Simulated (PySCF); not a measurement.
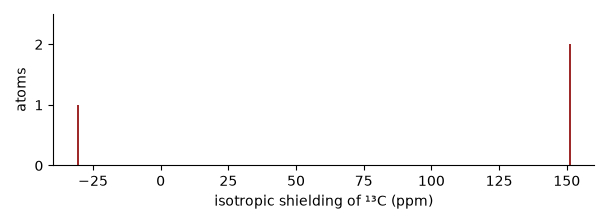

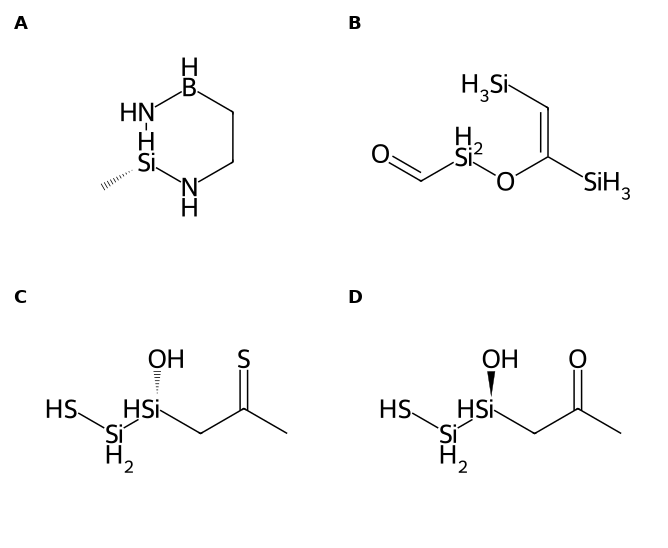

The sticks are computed shieldings of one of the molecules, for one fixed geometry (GFN2-xTB) with near-equal lines merged to their mean. Low shielding means a high chemical shift. Method: GIAO PBE0/pcSseg-1 NMR shielding, non-relativistic, gas phase (PySCF 2.14.0).

Which molecule gives this pattern?

D, `CC(=O)C[Si@H](O)[SiH2]S`. Its 3 C atoms give lines at −30.6, 151.0 (2 atoms) ppm.

The geometry is semi-empirical. Around B, Si such bond lengths and angles can be off by a tenth of an ångström or more and by several degrees, and values that hang on the shape move with them.

Timing: 4 timed runs behind this (PBE0/pcSseg-1 NMR shielding; inputs of 18 atoms) took 61 to 91 s of wall time each, on one thread of Arm Neoverse N1. The hosts were shared with other jobs.
